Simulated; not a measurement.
# CH7OSi···H9Si4: what the fields show

Input file:

```
crystal:
  periodic: [false, false, false]
  atoms:
    - {symbol: Si, position_ang: [0.264184, 2.034567, -0.562777]}
    - {symbol: O, position_ang: [0.981312, 0.824167, -1.734230]}
    - {symbol: C, position_ang: [2.273119, 0.933354, -2.373655]}
    - {symbol: H, position_ang: [0.759183, -0.017724, -1.192260]}
    - {symbol: Si, position_ang: [-0.524504, -0.494499, 0.490939]}
    - {symbol: Si, position_ang: [-2.665334, -1.091221, -0.217530]}
    - {symbol: Si, position_ang: [0.609192, -2.504637, 0.867372]}
    - {symbol: Si, position_ang: [-0.768088, 0.421789, 2.620335]}
    - {symbol: H, position_ang: [0.754884, 3.134946, -1.456854]}
    - {symbol: H, position_ang: [-1.197278, 2.258758, -0.479432]}
    - {symbol: H, position_ang: [1.026361, 2.200710, 0.695622]}
    - {symbol: H, position_ang: [2.378603, 1.962525, -2.707458]}
    - {symbol: H, position_ang: [2.284805, 0.255781, -3.224595]}
    - {symbol: H, position_ang: [3.059846, 0.680840, -1.662702]}
    - {symbol: H, position_ang: [-3.479356, 0.129568, -0.488859]}
    - {symbol: H, position_ang: [-3.411731, -1.914824, 0.775783]}
    - {symbol: H, position_ang: [-2.601299, -1.869725, -1.488591]}
    - {symbol: H, position_ang: [0.782340, -3.259370, -0.409566]}
    - {symbol: H, position_ang: [1.979307, -2.235050, 1.395438]}
    - {symbol: H, position_ang: [-0.068214, -3.418465, 1.831679]}
    - {symbol: H, position_ang: [0.561296, 0.549419, 3.284324]}
    - {symbol: H, position_ang: [-1.653552, -0.376671, 3.513517]}
    - {symbol: H, position_ang: [-1.344976, 1.795762, 2.523702]}
basis:
  gaussian: {orbitals: def2-TZVPP}
hamiltonian: {xc: pbe0, dispersion: d4}
output: {orbitals: {seedname: orbitals}}
```

Launched as:

```sh
dft run in.yaml --threads 4 --pin off --events-out ev --progress --plain --max-ram 46080MiB --backend cuda --devices 0, --max-vram 37GiB
```

A transition-state structure; geometry: PBE0-D4/def2-TZVP.

These are results of RKS PBE0-D4/def2-TZVPP, not measurements.

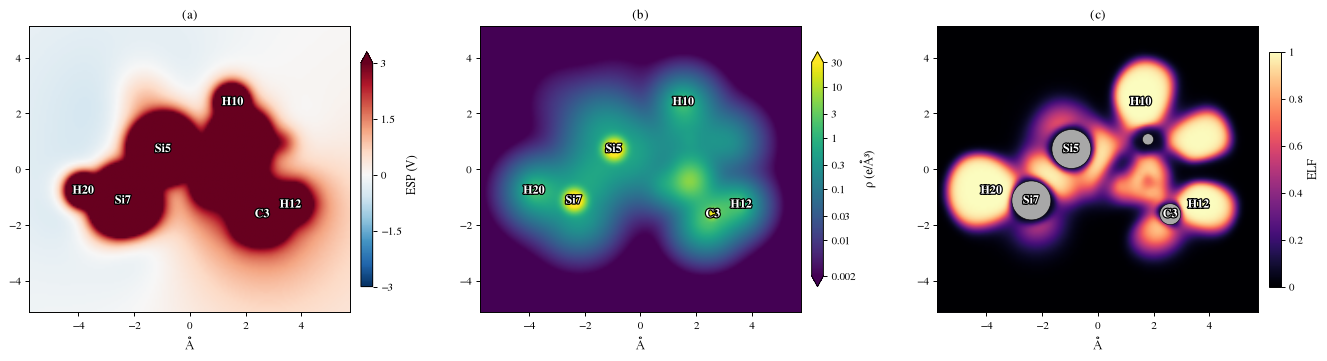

Figure 1. (a) molecular electrostatic potential; (b) electron density; (c) ELF on the plane of atoms Si5, Si7 and H20. Grey discs cover the atomic cores in the ELF map.

Question: Interpret the plot.

Answer: The section cuts through C, Si and H sites. Si–Si (2.34 Å): the density is about 0.6 e/Å³ at the midpoint; the ELF peaks at about 0.95 between the atoms: a shared electron pair. C–H (1.09 Å): ρ at the midpoint is about 2.1 e/Å³; the ELF climbs to about 1 towards the hydrogen, as it does in any bond to H: a covalent bond by its length. Si–H (1.49 Å): the density is about 0.79 e/Å³ at the midpoint; the ELF climbs to about 1 towards the hydrogen. Outside the dense part of the complex the potential is most negative (−0.5 V) near H22, which lies off the plane.

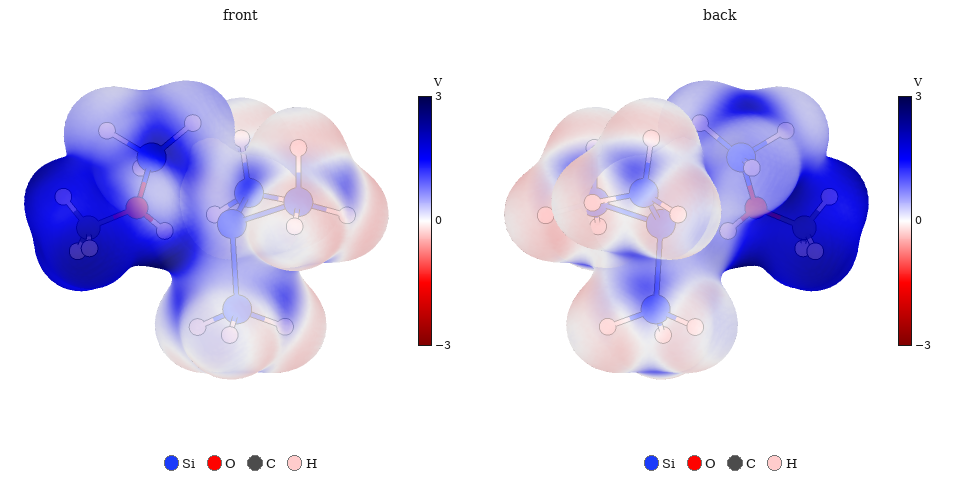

Figure 2. The electrostatic potential painted on the density surface at 0.004 e/bohr³, seen from the front and from behind; red is negative and blue positive.

Question: Describe the electrostatic potential map.

Answer: The most negative region (about −0.3 V) lies over the H atoms, the most positive (about +2.6 V) over C3 and H4.

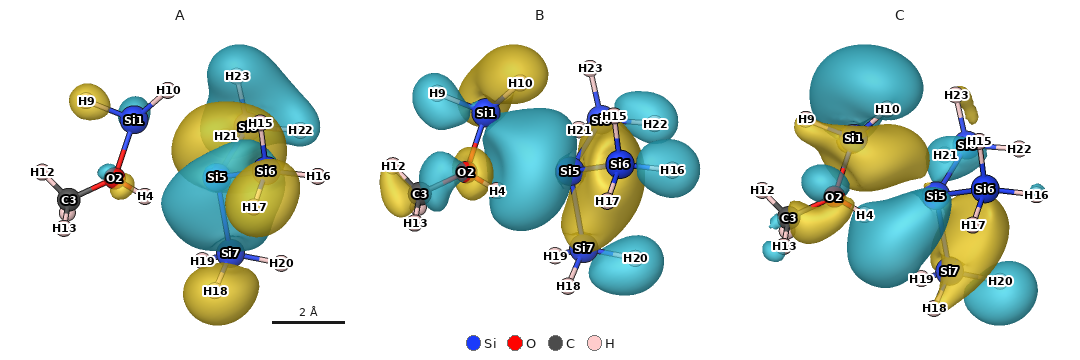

Figure 3. Three frontier orbitals at ±0.06 Å⁻³ᐟ² (yellow and cyan are the two phases), in no order.

Question: Order the three orbitals by energy and name them.

Answer: A is the HOMO−1 (−7.35 eV). It lies mainly on Si5 (about 30 %), Si8 (about 30 %), Si7 (about 10 %) and Si6 (about 10 %). B is the HOMO (−6.10 eV). Its weight (Hirshfeld) is mainly on Si5 (about 40 %), Si1 (about 15 %), Si7 (about 5 %), O2 (about 5 %) and Si6 (about 5 %). C is the LUMO (−0.74 eV). Its weight (Hirshfeld) is mainly on Si1 (about 30 %), Si5 (about 15 %), Si7 (about 10 %), O2 (about 10 %) and H10 (about 5 %).

Question: What is the HOMO–LUMO gap?

Answer: 5.36 eV between the orbital energies.

Time and hardware: the PBE0-D4/def2-TZVPP run behind this (23 atoms in its input) needed 2.6 s of wall time on one NVIDIA H100 GPU, with 4 threads of AMD EPYC 7R13. The host and GPU were shared, so the time is rough. The program was a development build.
